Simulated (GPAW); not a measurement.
## A 7-layer slab of Hf(0001): simulated STM images

What would a tunnelling microscope show on a 7-layer slab of Hf(0001)?

Main program and level: GPAW 26.7.0; GPAW, PAW setups; slab in vacuum, relaxation, in the first sound run; inputs show where later runs differ.

**1. The structure**

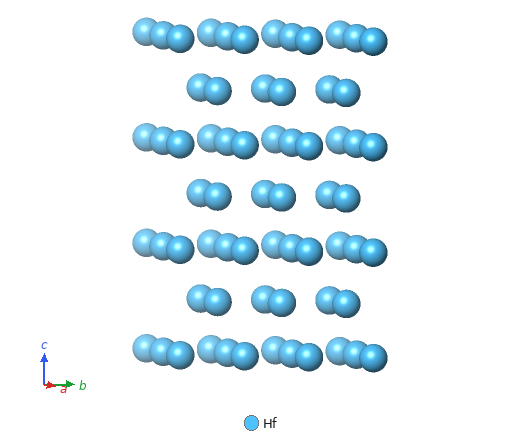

Start, viewed from the side, with the c axis up; hafnium blue. 2×3×1 cells are drawn. Some periodic images of atoms are drawn too.

The cell holds 7 atoms: 7 Hf. Cell: a = 3.200 Å, b = 3.200 Å, c = 31.187 Å, α = 90.0°, β = 90.0°, γ = 60.0°. Vacuum lies along c.

**2. Relaxing the atoms**

The atoms are relaxed first, since the surface dipole, and with it the work function, follows the positions of the outer layers. The lowest 3 atoms are held at bulk positions and keep their forces.

File run.py:

```python
import json
import numpy as np
from ase import Atoms
from ase.constraints import FixAtoms
from ase.optimize import BFGS
from gpaw import GPAW, PW

slab = Atoms(
    ['Hf', 'Hf', 'Hf', 'Hf', 'Hf', 'Hf', 'Hf'],
    positions=[
        [0.00000, 0.00000, 8.00000],
        [3.20000, 1.84752, 10.53120],
        [0.00000, 0.00000, 13.06240],
        [3.20000, 1.84752, 15.59360],
        [0.00000, 0.00000, 18.12480],
        [3.20000, 1.84752, 20.65600],
        [0.00000, 0.00000, 23.18720]],
    cell=[[3.2, 0.0, 0.0], [1.6, 2.77128, 0.0], [0.0, 0.0, 31.1872]],
    pbc=[True, True, False])

slab.calc = GPAW(mode=PW(400), xc='PBE', kpts={'size': (11, 11, 1), 'gamma': True},
                 occupations={'name': 'fermi-dirac', 'width': 0.1}, nbands='160%',
                 convergence={'density': 1e-05}, maxiter=200,
                 poissonsolver={'dipolelayer': 'xy'},
                 symmetry={'tolerance': 1e-3, 'extra_ids': [1, 1, 1, 0, 0, 0, 0]}, txt='slab.txt')
result = {}
slab.set_constraint(FixAtoms([0, 1, 2]))
path = []
opt = BFGS(slab, maxstep=0.2)
opt.attach(lambda: path.append((slab.get_potential_energy(), slab.positions.tolist(), slab.get_forces().tolist())))
result['relaxed'] = bool(opt.run(fmax=0.03, steps=40))
result['path'] = path
energy = slab.get_potential_energy()
fermi = slab.calc.get_fermi_level()
v = slab.calc.get_electrostatic_potential().mean((0, 1)) - fermi
n = slab.calc.get_pseudo_density().mean((0, 1))
L = slab.cell[2, 2]
z = np.arange(len(v)) * L / len(v)
low, high = slab.positions[:, 2].min(), slab.positions[:, 2].max()
below, above = np.interp([low - 5.8, high + 5.8], z, v)
slopes = [np.interp(x, z, np.gradient(v, z)) for x in (low - 5.8, high + 5.8)]
eps = np.array([[slab.calc.get_eigenvalues(k, s) for k in range(len(slab.calc.get_ibz_k_points()))]
                for s in range(slab.calc.get_number_of_spins())]) - fermi
top, bottom = eps[eps < 0].max(), eps[eps > 0].min()
dipole = slab.get_dipole_moment()[2]
print(f'energy {energy:.4f} eV, Fermi level {fermi:.4f} eV, dipole {dipole:.5f} e A')
print(f'potential 5.8 A off the faces, from the Fermi level: lower {below:.4f} eV, upper {above:.4f} eV')
print(f'slope of the potential there: lower {slopes[0]:.5f}, upper {slopes[1]:.5f} eV/A')
print(f'nearest levels on the mesh: {top:.4f} and {bottom:.4f} eV')
print('magnetic moment', round(slab.get_magnetic_moment(), 3))
result.update(energy=energy, fermi=fermi, dipole=dipole, below=below, above=above, slopes=slopes, edges=[top, bottom],
              z=z.tolist(), v=v.tolist(), n=n.tolist(), positions=slab.positions.tolist(),
              forces=slab.get_forces(apply_constraint=False).tolist(), moments=slab.get_magnetic_moments().tolist())
json.dump(result, open('result.json', 'w'))
```

The run is started by

```sh
$ OMP_NUM_THREADS=1 OPENBLAS_NUM_THREADS=1 python run.py
```

The log of the run:

```text
Step          Energy          fmax
BFGS:    0      -50.693640        0.710701
BFGS:    1      -50.704797        0.639087
BFGS:    2      -50.738528        0.333930
BFGS:    3      -50.744935        0.079897
BFGS:    4      -50.745399        0.047274
BFGS:    5      -50.745472        0.044440
BFGS:    6      -50.745667        0.032117
BFGS:    7      -50.745857        0.029647
energy -50.6122 eV, Fermi level 3.8450 eV, dipole 0.00044 e A
potential 5.8 A off the faces, from the Fermi level: lower 4.3650 eV, upper 4.3350 eV
slope of the potential there: lower -0.00027, upper 0.00028 eV/A
nearest levels on the mesh: -0.0107 and 0.0200 eV
magnetic moment 0.0
```

Run time: 15 min. Hardware: 1 thread of AMD EPYC 7R13 (Zen 3), shared host; peak memory 0.31 GiB.

The steps of the relaxation:

| step | energy less that of the first step (eV) | largest force (eV/Å) |
| --- | --- | --- |
| 1 | 0.0000 | 0.7107 |
| 2 | -0.0122 | 0.6391 |
| 3 | -0.0550 | 0.3339 |
| 4 | -0.0587 | 0.0799 |
| 5 | -0.0597 | 0.0473 |
| 6 | -0.0599 | 0.0444 |
| 7 | -0.0602 | 0.0321 |
| 8 | -0.0605 | 0.0296 |

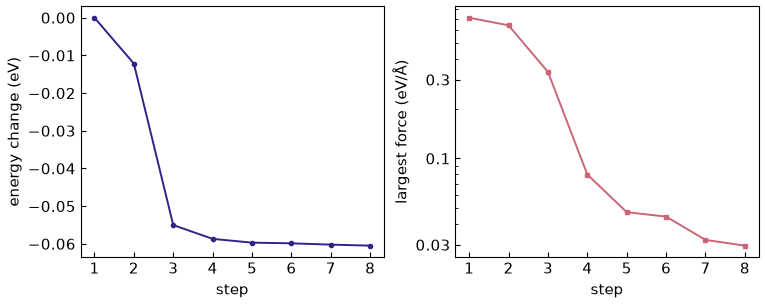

Energy and largest force along the relaxation.

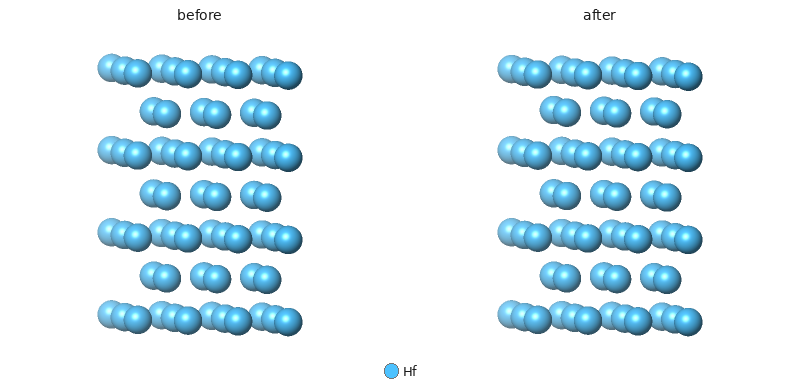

Before and after, at one scale.

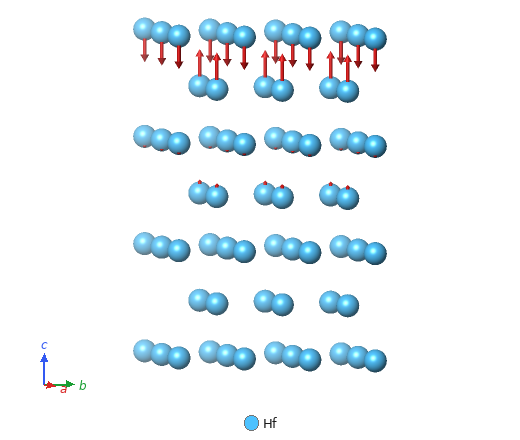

Displacements in the relaxation, exaggerated; the longest in the cell stands for 0.08 Å. 2×3×1 cells are drawn. Some periodic images of atoms are drawn too.

The atoms that moved most (Å):

| atom | dx | dy | dz | length |
| --- | --- | --- | --- | --- |
| Hf6 | 0.000 | 0.000 | 0.082 | 0.082 |
| Hf7 | 0.000 | 0.000 | -0.071 | 0.071 |
| Hf4 | 0.000 | 0.000 | 0.012 | 0.012 |
| Hf5 | 0.000 | 0.000 | -0.006 | 0.006 |

Final coordinates:

```cif
data_structure
_symmetry_space_group_name_H-M 'P 1'
_symmetry_Int_Tables_number 1
_cell_length_a 3.2000
_cell_length_b 3.2000
_cell_length_c 31.1872
_cell_angle_alpha 90.000
_cell_angle_beta 90.000
_cell_angle_gamma 60.000
_cell_volume 276.57
loop_
_atom_site_label
_atom_site_type_symbol
_atom_site_fract_x
_atom_site_fract_y
_atom_site_fract_z
_atom_site_occupancy
Hf1 Hf 0.00000 0.00000 0.25652 1
Hf2 Hf 0.66667 0.66667 0.33768 1
Hf3 Hf 0.00000 0.00000 0.41884 1
Hf4 Hf 0.66667 0.66667 0.50039 1
Hf5 Hf 0.00000 0.00000 0.58097 1
Hf6 Hf 0.66667 0.66667 0.66495 1
Hf7 Hf 0.00000 0.00000 0.74122 1
```

Numbers from this step:

```yaml
dipole_along_the_normal: 4.39e-4 e·Å
levels_nearest_the_fermi_level_on_the_mesh: -0.01067, 0.01995 eV from the Fermi level
upper_work_function: 4.335 eV
lower_work_function: 4.365 eV
```

The electrostatic potential energy of an electron (without an applied field's), less the Fermi level, planar mean oscillates, so the rows of the table below give means over windows of 2.49 Å about each position, cut where the curve ends. Its maxima inside the range that stand out by 2 % of the span (Å: eV): 9.3: -0.443, 11.8: -0.656, 14.3: -0.650, 16.9: -0.804, 19.4: -0.212, 21.9: -1.47. Its minima: 8.0: -22.8, 10.5: -22.6, 13.1: -22.5, 15.6: -22.7, 18.1: -22.5, 20.7: -22.4, 23.2: -22.6.

Table of electrostatic potential energy of an electron (without an applied field's), less the Fermi level, planar mean by z; means over each step:

| z (Å) | electrostatic potential energy of an electron (without an applied field's), less the Fermi level, planar mean (eV) |
| --- | --- |
| 1.25 | 4.36 |
| 3.74 | 4.35 |
| 6.23 | 1.20 |
| 8.71 | -9.86 |
| 11.21 | -9.89 |
| 13.70 | -9.87 |
| 16.19 | -10.0 |
| 18.68 | -9.69 |
| 21.17 | -10.3 |
| 23.66 | -9.13 |
| 26.15 | 4.10 |
| 28.64 | 4.33 |

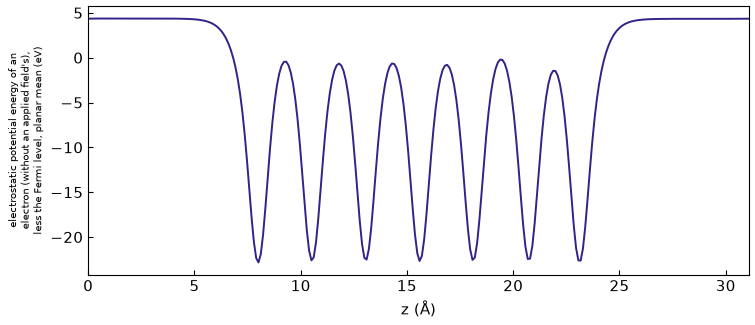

Electrostatic potential energy of an electron (without an applied field's), less the Fermi level, planar mean against z.

The pseudo valence density, planar mean oscillates, so the rows of the table below give means over windows of 2.6 Å about each position, cut where the curve ends. Its maxima inside the range that stand out by 2 % of the span (Å: e/Å³): 8.0: 1.18, 10.6: 1.15, 13.0: 1.16, 15.6: 1.18, 18.2: 1.16, 20.8: 1.17, 23.2: 1.17. Its minima: 9.3: 0.193, 11.7: 0.192, 14.3: 0.187, 16.9: 0.192, 19.5: 0.175, 21.9: 0.224.

The pseudo valence density, planar mean by z; means over each step:

| z (Å) | pseudo valence density, planar mean (e/Å³) |
| --- | --- |
| 1.30 | 1.9e-6 |
| 3.90 | 6.6e-4 |
| 6.50 | 0.175 |
| 9.10 | 0.549 |
| 11.70 | 0.549 |
| 14.30 | 0.545 |
| 16.90 | 0.558 |
| 19.50 | 0.511 |
| 22.10 | 0.609 |
| 24.70 | 0.145 |
| 27.30 | 5.5e-4 |
| 29.90 | 1.7e-6 |

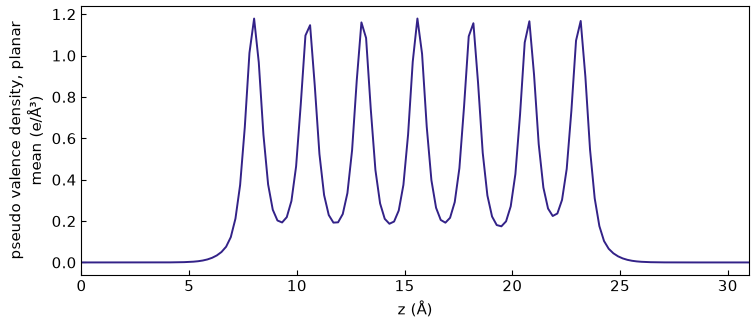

Pseudo valence density, planar mean, plotted against z.

The relaxation lowered the energy of the cell by 0.0605 eV (energies extrapolated to zero smearing; the optimiser's log prints free energies). The largest force left on a free atom is 0.030 eV/Å.

**3. The slab's potential**

With the geometry fixed, the planar mean of the potential gives the vacuum level on each side.

This step: GPAW, PAW setups; slab in vacuum (GPAW 26.7.0).

run.py, as its differences from that of step 2:

```diff
@@ -3,4 +3,3 @@
 from ase import Atoms
-from ase.constraints import FixAtoms
-from ase.optimize import BFGS
+from ase.dft.stm import STM
 from gpaw import GPAW, PW
@@ -13,6 +12,6 @@
         [0.00000, 0.00000, 13.06240],
-        [3.20000, 1.84752, 15.59360],
-        [0.00000, 0.00000, 18.12480],
-        [3.20000, 1.84752, 20.65600],
-        [0.00000, 0.00000, 23.18720]],
+        [3.20000, 1.84752, 15.60564],
+        [0.00000, 0.00000, 18.11882],
+        [3.20000, 1.84752, 20.73783],
+        [-0.00000, -0.00000, 23.11666]],
     cell=[[3.2, 0.0, 0.0], [1.6, 2.77128, 0.0], [0.0, 0.0, 31.1872]],
@@ -24,10 +23,4 @@
                  poissonsolver={'dipolelayer': 'xy'},
-                 symmetry={'tolerance': 1e-3, 'extra_ids': [1, 1, 1, 0, 0, 0, 0]}, txt='slab.txt')
+                 symmetry={'tolerance': 1e-3}, txt='slab.txt')
 result = {}
-slab.set_constraint(FixAtoms([0, 1, 2]))
-path = []
-opt = BFGS(slab, maxstep=0.2)
-opt.attach(lambda: path.append((slab.get_potential_energy(), slab.positions.tolist(), slab.get_forces().tolist())))
-result['relaxed'] = bool(opt.run(fmax=0.03, steps=40))
-result['path'] = path
 energy = slab.get_potential_energy()
@@ -53,2 +46,16 @@
               forces=slab.get_forces(apply_constraint=False).tolist(), moments=slab.get_magnetic_moments().tolist())
+
+# Images need the states of the whole zone, up to time reversal
+slab.calc = slab.calc.fixed_density(symmetry={'point_group': False}, txt='states.txt',
+                                    convergence={'bands': 'CBM+1.3'})
+stm = STM(slab)
+result['stm'] = []
+for bias in [-1.0, 1.0]:
+    height = high + 3.0
+    current = stm.get_averaged_current(bias, height)
+    x, y, h = stm.scan(bias, current)
+    i, f = divmod(height / L * stm.ldos.shape[2], 1)
+    I = abs((1 - f) * stm.ldos[:, :, int(i)] + f * stm.ldos[:, :, int(i) + 1])
+    print(f'bias {bias} V: mean current at 3.0 A {current:.4e}, corrugation {np.ptp(h):.4f} A')
+    result['stm'].append(dict(bias=bias, current=current, h=(h - high).tolist(), I=I.tolist()))
 json.dump(result, open('result.json', 'w'))
```

The log of the run:

```text
energy -50.6122 eV, Fermi level 3.8452 eV, dipole 0.00057 e A
potential 5.8 A off the faces, from the Fermi level: lower 4.3643 eV, upper 4.3346 eV
slope of the potential there: lower -0.00028, upper 0.00029 eV/A
nearest levels on the mesh: -0.0105 and 0.0200 eV
magnetic moment 0.0
bias -1.0 V: mean current at 3.0 A 9.1536e-04, corrugation 0.0461 A
bias 1.0 V: mean current at 3.0 A 8.7062e-04, corrugation 0.1822 A
```

Wall time 5.1 min (1 thread); peak memory 0.76 GiB.

Numbers from this step:

```yaml
dipole_along_the_normal: 5.66e-4 e·Å
levels_nearest_the_fermi_level_on_the_mesh: -0.01051, 0.02001 eV from the Fermi level
lower_work_function: 4.364 eV
corrugation_minus_1: 0.04612 Å
corrugation_1: 0.1822 Å
```

The electrostatic potential energy of an electron (without an applied field's), less the Fermi level, planar mean oscillates, so the rows of the table below give means over windows of 2.49 Å about each position, cut where the curve ends. Its maxima inside the range that stand out by 2 % of the span (Å: eV): 9.3: -0.443, 11.8: -0.656, 14.3: -0.650, 16.9: -0.804, 19.4: -0.211, 21.9: -1.47. Its minima: 8.0: -22.8, 10.5: -22.6, 13.1: -22.5, 15.6: -22.7, 18.1: -22.5, 20.7: -22.4, 23.2: -22.6.

The electrostatic potential energy of an electron (without an applied field's), less the Fermi level, planar mean by z; means over each step:

| z (Å) | electrostatic potential energy of an electron (without an applied field's), less the Fermi level, planar mean (eV) |
| --- | --- |
| 1.25 | 4.36 |
| 3.74 | 4.35 |
| 6.23 | 1.19 |
| 8.71 | -9.86 |
| 11.21 | -9.89 |
| 13.70 | -9.87 |
| 16.19 | -10.0 |
| 18.68 | -9.69 |
| 21.17 | -10.3 |
| 23.66 | -9.13 |
| 26.15 | 4.10 |
| 28.64 | 4.33 |

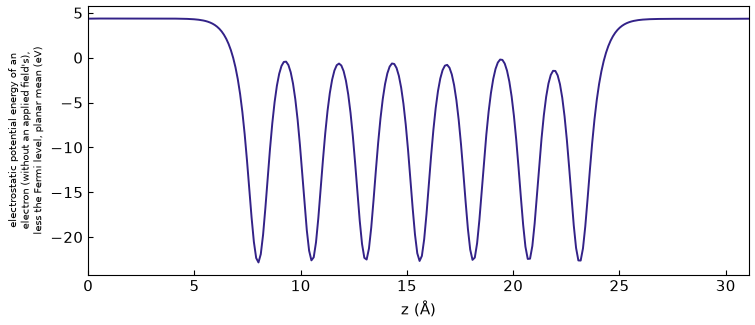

Electrostatic potential energy of an electron (without an applied field's), less the Fermi level, planar mean against z.

The pseudo valence density, planar mean oscillates, so the rows of the table below give means over windows of 2.6 Å about each position, cut where the curve ends. Its maxima inside the range that stand out by 2 % of the span (Å: e/Å³): 8.0: 1.18, 10.6: 1.15, 13.0: 1.16, 15.6: 1.18, 18.2: 1.16, 20.8: 1.17, 23.2: 1.17. Its minima: 9.3: 0.193, 11.7: 0.192, 14.3: 0.187, 16.9: 0.192, 19.5: 0.175, 21.9: 0.224.

The pseudo valence density, planar mean by z; means over each step:

(Unchanged from step 2.)

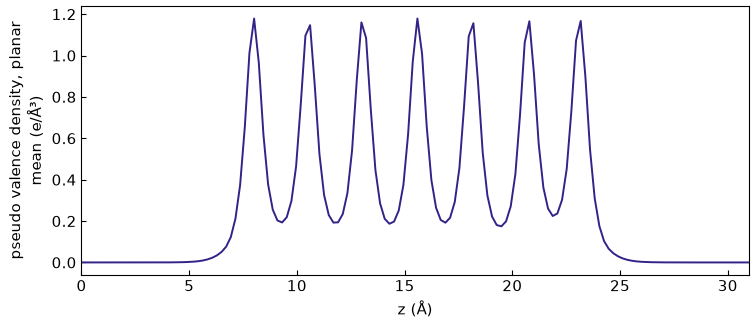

Pseudo valence density, planar mean, plotted against z.

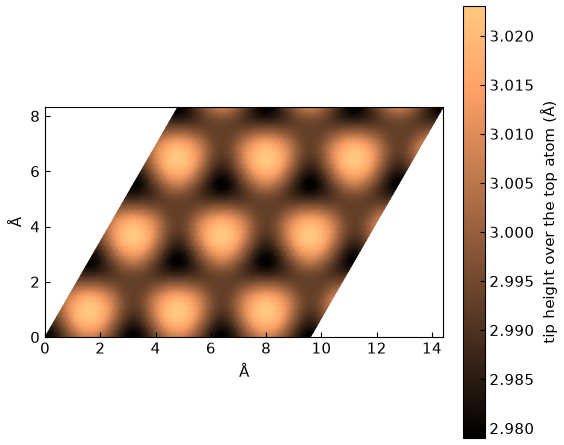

Tip height over the top atom over a1 and a2. Sample bias -1 V, constant current at the mean current 3.0 Å over the top atom. The cell is repeated, with its origin at the lower left corner.

(Part 1 of 2 ends here.)

[Logs are printed without paths, hosts, clocks, repeated set-up lines and the standing remarks that a program may print on its own settings, such as how far it seeks lower states.]

[Hosts, paths, dates, database ids (printed as entryN), source tags and the programs' standing remarks are cut or masked in the printed files.]
